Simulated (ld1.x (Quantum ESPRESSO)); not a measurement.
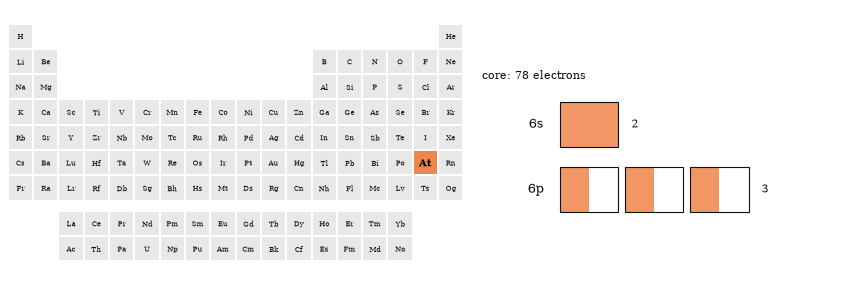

Fig. 1: Left, the place of astatine in the periodic table; right, the valence shells of the reference configuration: a box for each of the 2l + 1 orbitals, shaded by the share of the shell that is filled, with the electron count at the right.

# Pseudopotential generation for At

Astatine (At, Z = 85), core [Xe] 4f14 5d10, reference valence 6s2 6p3 (an ion of charge +2), valence charge 7. Level asked for: ultrasoft potential, LDA (PZ), scalar-relativistic, made with ld1.x (Quantum ESPRESSO) 7.5.

## Input file
```
 &input
   title='At', zed=85., rel=1, dft='PZ', iswitch=3,
   config='[Xe] 4f14 5d10 6s2 6p3 6d-2',
   nld=3, rlderiv=2.45, eminld=-5.0, emaxld=5.0, deld=0.02
 /
 &inputp
   pseudotype=3, tm=.true., lloc=-1, rcloc=1.45,
   nlcc=.true., new_core_ps=.true., rcore=1.00,
   which_augfun='PSQ', rmatch_augfun=1.45,
   file_pseudopw='At.UPF', file_wfcaegen='ae.wfc', file_wfcncgen='nc.wfc', file_beta='beta', file_chi='chi', file_wfcusgen='us.wfc'
 /
6
6S  1  0   2.00   0.00  1.50  1.60  0.0
6S  1  0   0.00  -1.15  1.50  1.60  0.0
6P  2  1   3.00   0.00  1.65  2.25  0.0
6P  2  1   0.00   1.60  1.65  2.25  0.0
6D  3  2  -2.00  -0.10  1.70  2.20  0.0
6D  3  2  -2.00   1.65  1.70  2.20  0.0
 &test
   configts(1)='6s2 6p3'
 /
```

Hardware: 1 CPU thread, shared host.

Launched with:
```bash
ld1.x < At.in > At.out
```

## Output
```
     Program LD1 v.7.5
     --------------------------- All-electron run ----------------------------

     At
     scalar relativistic calculation

     atomic number is 85.00
     dft =PZ   lsd =0 sic =0 latt =0  beta=0.20 tr2=1.0E-14
     Exchange-correlation= PZ
                           (   1   1   0   0   0   0   0)
     mesh =1285 r(mesh) = 100.21809 a.u. xmin = -7.00 dx = 0.01250
     1 Ry =  13.60569312 eV, c = 137.03599908

     n l     nl                  e(Ry)          e(Ha)          e(eV)
     1 0     1S 1( 2.00)     -7047.8142     -3523.9071    -95890.3968
     2 0     2S 1( 2.00)     -1278.9498      -639.4749    -17400.9990
     2 1     2P 1( 6.00)     -1088.0234      -544.0117    -14803.3125
     3 0     3S 1( 2.00)      -313.0967      -156.5483     -4259.8974
     3 1     3P 1( 6.00)      -258.9565      -129.4782     -3523.2825
     4 0     4S 1( 2.00)       -74.7679       -37.3839     -1017.2685
     4 1     4P 1( 6.00)       -57.0393       -28.5196      -776.0591
     3 2     3D 1(10.00)      -206.2738      -103.1369     -2806.4980
     5 0     5S 1( 2.00)       -15.1369        -7.5685      -205.9483
     5 1     5P 1( 6.00)       -10.0026        -5.0013      -136.0921
     4 2     4D 1(10.00)       -37.3243       -18.6622      -507.8235
     4 3     4F 1(14.00)       -15.7398        -7.8699      -214.1513
     5 2     5D 1(10.00)        -4.3214        -2.1607       -58.7961
     6 0     6S 1( 2.00)        -2.7635        -1.3817       -37.5992
     6 1     6P 1( 3.00)        -1.7172        -0.8586       -23.3640

     final scf error:  5.1E-15 reached in  24 iterations

     Etot =  -45709.750058 Ry,  -22854.875029 Ha, -621912.832015 eV

     Ekin =   52243.803359 Ry,   26121.901679 Ha,  710813.156077 eV
     Encl = -114473.544197 Ry,  -57236.772098 Ha,-1557491.913039 eV
     Eh   =   17317.242121 Ry,    8658.621061 Ha,  235613.082035 eV
     Exc  =    -797.251341 Ry,    -398.625671 Ha,  -10847.157088 eV

     normalization and overlap integrals

     s(1S/1S) =  1.000000  <r> =   0.0153  <r2> =    0.0003  r(max) =   0.0093
     s(2S/2S) =  1.000000  <r> =   0.0643  <r2> =    0.0049  r(max) =   0.0541
     s(2P/2P) =  1.000000  <r> =   0.0588  <r2> =    0.0042  r(max) =   0.0454
     s(3S/3S) =  1.000000  <r> =   0.1660  <r2> =    0.0315  r(max) =   0.1526
     s(3P/3P) =  1.000000  <r> =   0.1686  <r2> =    0.0330  r(max) =   0.1545
     s(4S/4S) =  1.000000  <r> =   0.3634  <r2> =    0.1490  r(max) =   0.3438
     s(4P/4P) =  1.000000  <r> =   0.3887  <r2> =    0.1716  r(max) =   0.3660
     s(3D/3D) =  1.000000  <r> =   0.1529  <r2> =    0.0273  r(max) =   0.1249
     s(5S/5S) =  1.000000  <r> =   0.7876  <r2> =    0.6943  r(max) =   0.7370
     s(5P/5P) =  1.000000  <r> =   0.8942  <r2> =    0.8998  r(max) =   0.8145
     s(4D/4D) =  1.000000  <r> =   0.4066  <r2> =    0.1906  r(max) =   0.3706
     s(4F/4F) =  1.000000  <r> =   0.4177  <r2> =    0.2071  r(max) =   0.3270
     s(5D/5D) =  1.000000  <r> =   1.1185  <r2> =    1.4342  r(max) =   0.9703
     s(6S/6S) =  1.000000  <r> =   1.8812  <r2> =    3.9603  r(max) =   1.6818
     s(6P/6P) =  1.000000  <r> =   2.3490  <r2> =    6.1994  r(max) =   2.0541

     ------------------------ End of All-electron run ------------------------

     --------------------- Generating US pseudopotential ---------------------

      Generating local potential from pseudized AE potential:
      Matching radius rcloc =   1.4500

      Local pseudo, rcloc= 1.466 Estimated cut-off energy=    11.28 Ry

      Computing core charge for nlcc:

       r > 1.01 : true rho core
      Core charge pseudized with two Bessel functions
      Integrated core pseudo-charge :  28.19
      Wfc-us  6S rcutus= 1.620  Estimated cut-off energy=    16.52 Ry
      Wfc-us  6S rcutus= 1.620  Estimated cut-off energy=    18.55 Ry
      Wfc-us  6P rcutus= 2.242  Estimated cut-off energy=    15.24 Ry
      Wfc-us  6P rcutus= 2.242  Estimated cut-off energy=    24.42 Ry
      Wfc-us  6D rcutus= 2.187  Estimated cut-off energy=    22.19 Ry
      Wfc-us  6D rcutus= 2.187  Estimated cut-off energy=    24.59 Ry

     Q pseudized with Bessel functions
     Expected ecutrho=     173.4072 due to l1=  2   l2=  2

       Warning: n=1, l=0 expected 0 nodes, found 1
       Setting wfc to zero for this iteration
       (This warning will only be printed once per wavefunction)

       Zero norm: self consistency problem; state:  1 (l=  0, j=0.0)

 %%%%%%%%%%%%%%%%%%%%%%%%%%%%%%%%%%%%%%%%%%%%%%%%%%%%%%%%%%%%%%%%%%%%%%%%%%%%%%
     Error in routine chargeps (1):
     negative rho
 %%%%%%%%%%%%%%%%%%%%%%%%%%%%%%%%%%%%%%%%%%%%%%%%%%%%%%%%%%%%%%%%%%%%%%%%%%%%%%

     stopping ...
```

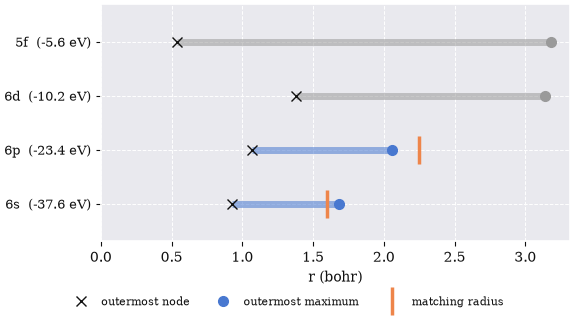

Fig. 2: Outer shells of the all-electron reference atom: each bar runs from the outermost node (or the nucleus) to the outermost maximum of u(r); the tick is the radius chosen for the pseudo-wave. Shells without a tick have no pseudo-wave of their own. Levels, nodes and maxima are from ld1.x, scalar-relativistic.

- Radii against the shells: 6s: 1.60 bohr, between node and maximum; 6p: 2.25 bohr, outside the maximum.

## What the run reported

- outcome: ended with an error

## What went wrong

The generator stopped with the message “chargeps: negative rho”. In words: the spherical valence density built from the smooth waves and the augmentation charge turned negative at some radius.

Run time: the run behind this lasted 0.13 s of wall time on one thread (processor not recorded).
